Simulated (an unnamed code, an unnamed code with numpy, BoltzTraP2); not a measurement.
# SiPbN2 (invented, chalcopyrite type): band edges, effective masses and transport, part 5 of 5

Aim: where do the bands of SiPbN2 (invented, chalcopyrite type) have their extrema, how heavy are electrons and holes, and what Seebeck coefficient follows?

unnamed code; DFT LDA, scalar-relativistic, plane waves, PAW.

So far, gap on the ground-state mesh (eV): step 3 (rough relaxation) 0.287; step 4 (relaxation) 0.280; step 5 (tight relaxation) 0.285; step 9 (effective masses) 0.285. Also electron density-of-states mass at 300 K (m_e): step 10 (Boltzmann transport at constant relaxation time) 0.355.

### Step 11. The same bands in BoltzTraP2

A public code on the same bands checks the own sums.

This step: DFT LDA, scalar-relativistic, plane waves, PAW; rigid bands, constant relaxation time (BoltzTraP2 26.3.1).

The run is started by

```bash
> btp2 -vv -n 4 interpolate -m 8 -e -0.1 -E 0.1 boltztrap.boltztrap
> btp2 -vv -n 4 integrate interpolation.bt2 250:800:250
```

Numbers of over 12 decimals in the logs are rounded to 6 here.

The program printed:

```text
[... loader messages cut ...]
INFO    │ successfully loaded a VASP calculation
INFO    │ Fermi energy: 0.406805
INFO    │ Number of independent second-order linear response tensors: 2
INFO    │ Nvalence (before BANDANA) = 56.0
INFO    │ BANDANA output
INFO    │ 22 0.277082 0.325261 True
INFO    │ 23 0.294354 0.326423 True
INFO    │ 24 0.306612 0.350831 True
INFO    │ 25 0.318080 0.364264 True
INFO    │ 26 0.318080 0.383718 True
INFO    │ 27 0.345125 0.401459 True
INFO    │ 28 0.412042 0.496043 True
INFO    │ 29 0.467050 0.515782 True
INFO    │ 30 0.494995 0.549640 True
INFO    │ 31 0.504162 0.593977 True
INFO    │ Nvalence (after BANDANA chops off low and high lying bands) = 12.0
INFO    │ there are 244 irreducible k points in the input
INFO    │ 1952 irreducible k points have been requested
INFO    │ 16 unique rotations
INFO    │ 31232 total k points in the sphere
INFO    │ 2225 irreducible k points have been generated
INFO    │ the interpolation took 0.239 s
INFO    │ about to save the results to <dir>
INFO    │ saving the results took 0.0996 s
INFO    │ successfully loaded a BT2 calculation
INFO    │ Fermi energy: 0.406805
INFO    │ sucessfully loaded interpolation.bt2
INFO    │ rebuilding the bands took 0.315 s
INFO    │ computing the DOS took 0.242 s
INFO    │ smoothing the DOS took 0.000417 s
INFO    │ Temperatures: [250. 500. 750.]
INFO    │ Fermi level from DFT: 0.406805
INFO    │ Refined Fermi level: 0.406828
INFO    │ Intrinsic chemical potential for each T: [0.40682816 0.40886687 0.41012371]
INFO    │ Chemical potentials: [0.29861421 0.29900987 0.29940554 0.2998012  0.30019687 0.30059253
INFO    │  ...
INFO    │ computing the FD moments took 0.127 s
INFO    │ trace output file: interpolation.trace
INFO    │ conductivity/seebeck output file: interpolation.condtens
INFO    │ Hall coefficient output file: interpolation.halltens
INFO    │ JSON output file: interpolation.btj
```

The job ended after 3.2 s (4 threads of AMD EPYC 9R45, shared host; peak memory 0.85 GiB).

Resolved: 1.6 or more steps of the interpolation mesh to the thermal or Fermi wavevector, and some 400 points in the thermal shell; interpolated between the rows of .condtens and .halltens to the stated doping; y agrees with x. Transport, by row:

| T (K) | doping (cm^-3, + holes) | mu - E_VBM (eV) | S x (uV/K) | S z (uV/K) | sigma/tau x (1/(Ω m s)) | sigma/tau z (1/(Ω m s)) | kappa_e/tau x (W/(m K s)) | kappa_e/tau z (W/(m K s)) | R_H xyz, B along z (cm³/C) | resolved by the mesh |
| --- | --- | --- | --- | --- | --- | --- | --- | --- | --- | --- |
| 250 | -1.00e21 | 0.9649 | -26.2 | -24 | 2.55e19 | 1.11e20 | 1.57e14 | 6.88e14 | -0.00616 | yes |
| 250 | -3.00e20 | 0.6908 | -17.9 | -24.5 | 1.21e19 | 4.13e19 | 7.14e13 | 2.39e14 | -0.0207 | no |
| 250 | -1.00e20 | 0.4935 | -43.4 | -45.8 | 4.90e18 | 1.47e19 | 2.84e13 | 8.57e13 | -0.0622 | no |
| 250 | -3.00e19 | 0.3781 | -89.1 | -85.8 | 1.58e18 | 4.65e18 | 8.54e12 | 2.55e13 | -0.207 | no |
| 250 | -1.00e19 | 0.3227 | -155.6 | -155 | 5.35e17 | 1.59e18 | 2.71e12 | 8.02e12 | -0.623 | no |
| 250 | -1.00e18 | 0.2569 | -336.9 | -334.5 | 5.40e16 | 1.62e17 | 2.69e11 | 7.74e11 | -6.25 | no |
| 250 | 1.00e18 | 0.083 | 547.6 | 529.5 | 7.22e16 | 1.26e16 | 3.53e11 | 8.59e10 | 5 | yes |
| 250 | 1.00e19 | 0.0319 | 351.4 | 339.5 | 7.20e17 | 1.25e17 | 3.44e12 | 5.25e11 | 0.5 | yes |
| 250 | 3.00e19 | 0.0051 | 260.6 | 248.2 | 2.15e18 | 3.70e17 | 1.04e13 | 1.57e12 | 0.167 | yes |
| 250 | 1.00e20 | -0.0309 | 168.9 | 155.2 | 7.02e18 | 1.17e18 | 3.58e13 | 5.25e12 | 0.0501 | no |
| 250 | 3.00e20 | -0.0792 | 102.6 | 85 | 2.00e19 | 3.05e18 | 1.10e14 | 1.49e13 | 0.0169 | no |
| 250 | 1.00e21 | -0.1656 | 54.7 | 32.8 | 5.89e19 | 6.61e18 | 3.30e14 | 3.89e13 | 0.00507 | yes |
| 500 | -1.00e21 | 0.954 | -47.3 | -47.6 | 2.54e19 | 1.09e20 | 3.40e14 | 1.35e15 | -0.00611 | yes |
| 500 | -3.00e20 | 0.6844 | -37.8 | -48.7 | 1.18e19 | 4.02e19 | 1.38e14 | 4.89e14 | -0.021 | yes |
| 500 | -1.00e20 | 0.4853 | -79.5 | -84.6 | 4.77e18 | 1.45e19 | 5.14e13 | 1.62e14 | -0.0626 | yes |
| 500 | -3.00e19 | 0.3616 | -149.7 | -153.3 | 1.54e18 | 4.55e18 | 1.64e13 | 4.67e13 | -0.207 | no |
| 500 | -1.00e19 | 0.2917 | -211.4 | -232.8 | 5.41e17 | 1.57e18 | 1.09e13 | 1.61e13 | -0.574 | yes |
| 500 | -1.00e18 | 0.213 | 28.2 | -334 | 1.78e17 | 3.32e17 | 2.31e13 | 8.07e12 | -0.388 | no |
| 500 | 1.00e18 | 0.183 | 293 | -309.6 | 1.95e17 | 1.87e17 | 2.18e13 | 1.07e13 | 0.708 | no |
| 500 | 1.00e19 | 0.1147 | 430.8 | 173 | 6.77e17 | 1.36e17 | 1.20e13 | 1.36e13 | 0.474 | yes |
| 500 | 3.00e19 | 0.0664 | 354.8 | 297.3 | 1.95e18 | 3.04e17 | 1.98e13 | 7.96e12 | 0.169 | yes |
| 500 | 1.00e20 | 0.0086 | 257.9 | 233.3 | 6.38e18 | 9.36e17 | 5.93e13 | 9.77e12 | 0.0512 | yes |
| 500 | 3.00e20 | -0.0546 | 175.3 | 154.5 | 1.83e19 | 2.52e18 | 1.73e14 | 2.51e13 | 0.0171 | yes |
| 500 | 1.00e21 | -0.1499 | 99.5 | 95.4 | 5.36e19 | 6.28e18 | 5.19e14 | 8.11e13 | 0.00513 | yes |
| 750 | -1.00e21 | 0.937 | -67.9 | -65.7 | 2.56e19 | 1.07e20 | 5.43e14 | 1.95e15 | -0.00602 | yes |
| 750 | -3.00e20 | 0.6706 | -61.5 | -76.3 | 1.14e19 | 3.95e19 | 2.05e14 | 7.42e14 | -0.0213 | yes |
| 750 | -1.00e20 | 0.4708 | -110 | -121.5 | 4.62e18 | 1.43e19 | 7.85e13 | 2.38e14 | -0.0624 | yes |
| 750 | -3.00e19 | 0.3384 | -142.3 | -195.3 | 1.65e18 | 4.70e18 | 7.18e13 | 7.89e13 | -0.165 | yes |
| 750 | -1.00e19 | 0.2729 | -34.6 | -243.8 | 9.94e17 | 2.24e18 | 1.12e14 | 5.13e13 | -0.152 | yes |
| 750 | -1.00e18 | 0.2387 | 107.5 | -259.6 | 9.11e17 | 1.47e18 | 1.26e14 | 5.08e13 | -0.0204 | no |
| 750 | 1.00e18 | 0.2285 | 154.4 | -260.1 | 9.25e17 | 1.30e18 | 1.26e14 | 5.25e13 | 0.0273 | no |
| 750 | 1.00e19 | 0.1953 | 284.3 | -235.6 | 1.11e18 | 8.90e17 | 1.12e14 | 6.33e13 | 0.137 | yes |
| 750 | 3.00e19 | 0.1453 | 356.5 | -80 | 1.94e18 | 6.24e17 | 8.15e13 | 8.19e13 | 0.132 | yes |
| 750 | 1.00e20 | 0.0682 | 307.7 | 197.5 | 5.59e18 | 8.79e17 | 8.96e13 | 6.28e13 | 0.0512 | yes |
| 750 | 3.00e20 | -0.013 | 225 | 208.4 | 1.59e19 | 2.15e18 | 2.09e14 | 5.20e13 | 0.0175 | yes |
| 750 | 1.00e21 | -0.1217 | 139.3 | 150.1 | 4.67e19 | 5.94e18 | 6.27e14 | 1.11e14 | 0.00522 | yes |

### Step 12. Transport again, with the gap or the interpolation changed

Another number of star functions tests whether the interpolation has settled.

This step: DFT LDA, scalar-relativistic, plane waves, PAW (unnamed code with numpy post-processing).

Numbers from this step:

```yaml
electron_density_of_states_mass_at_300_k: 0.354 m_e, all valleys; rough where light
```

Mean of the diagonal. Table of Seebeck coefficient by n-type doping:

| n-type doping (cm^-3) | 300 K (μV/K) | 600 K (μV/K) | 900 K (μV/K) |
| --- | --- | --- | --- |
| 1.0e17 | -268 | -0.4 | 2.7 |
| 1.0e18 | -354 | -32.4 | -2.4 |
| 3.0e18 | -269 | -96.7 | -13.8 |
| 1.0e19 | - | -190 | -51.9 |
| 3.0e19 | -104 | -165 | -122 |
| 1.0e20 | -49.5 | -94.7 | -126 |
| 3.0e20 | -24.9 | -51.3 | -83.3 |
| 1.0e21 | -30.7 | -55.3 | -78.7 |

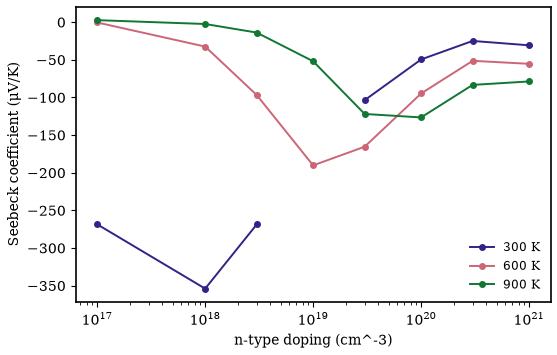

Seebeck coefficient, plotted against n-type doping.

Mean of the diagonal. Seebeck coefficient against p-type doping:

| p-type doping (cm^-3) | 300 K (μV/K) | 600 K (μV/K) | 900 K (μV/K) |
| --- | --- | --- | --- |
| 1.0e17 | 217 | 6.7 | 3.8 |
| 1.0e18 | 534 | 38.3 | 9 |
| 3.0e18 | 471 | 101 | 20.2 |
| 1.0e19 | 372 | 225 | 57.2 |
| 3.0e19 | 280 | 313 | 132 |
| 1.0e20 | 186 | 270 | 227 |
| 3.0e20 | 113 | 192 | 234 |
| 1.0e21 | 57.6 | 117 | 165 |

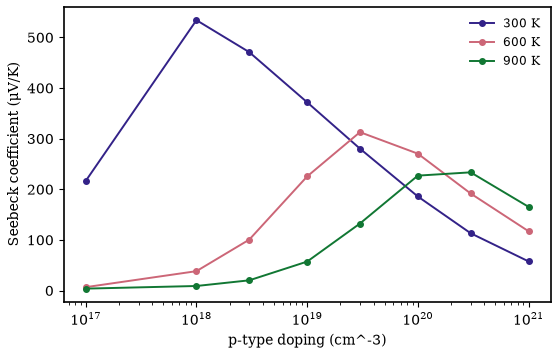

Seebeck coefficient against p-type doping.

The hot, lightly doped rows show conduction by both carriers. Its onset is set by the gap, which a semilocal level does not get right.

Settings: bands on 14×14×14 points, 636 star functions (2 a point), sums on 60×60×70; no shift of the gap.

For p-type 1e18 cm⁻³ at 900 K the Seebeck coefficient goes from 9 to 9 µV/K.

### Step 13. Outcome

```json
{"gap": "0.285 eV, indirect", "valence-band maximum": "Γ–S0 at 0.77", "conduction-band minimum": "Γ", "electron masses (mₑ)": "0.172, 0.502, 0.502", "hole masses (mₑ)": "0.246, 0.669, 1.86", "hole valleys": "4", "Seebeck coefficient at 300 K, n-type 1e19 cm⁻³ (x, y, z)": "-175, -175, -174 µV/K", "Seebeck coefficient at 300 K, p-type 1e19 cm⁻³ (x, y, z)": "376, 376, 361 µV/K"}
```

What this shows: SiPbN2 (invented, chalcopyrite type) has an indirect gap of 0.28 eV at this level, from Γ–S0 at 0.77 to Γ, with conductivity masses of 0.31 mₑ (from the curvature) for electrons and 0.49 mₑ for holes. The conduction valley is anisotropic: its heaviest mass is 2.9 times its lightest. At 1e20 cm⁻³ and 300 K the power factor over τ is larger for holes, by a factor of 8.6; equal relaxation times are assumed, which favours heavy bands. At low doping and high temperature, carriers excited across this gap cut the Seebeck coefficient and raise the Lorenz number. Semilocal functionals usually give gaps that are too small, and light masses that are too light along with them. Spin–orbit coupling is left out, which can shift and split bands of the heavier elements. The structure was built on a prototype and is not known to exist; its stability against other structures was not tested. A zone-centre mode is imaginary: this structure is unstable and would distort. Heavy hole masses rest on level differences of a few meV, which the changing plane-wave count disturbs at this cutoff; they can be off by a quarter.

[Launcher and loader lines and one remark on files are left out of these logs.]

[Logs are printed without paths, hosts, clocks, repeated set-up lines and the standing remarks that a program may print on its own settings, such as how far it seeks lower states.]

[Hosts, paths, dates, database ids (printed as entryN), source tags and the programs' standing remarks are cut or masked in the printed files.]
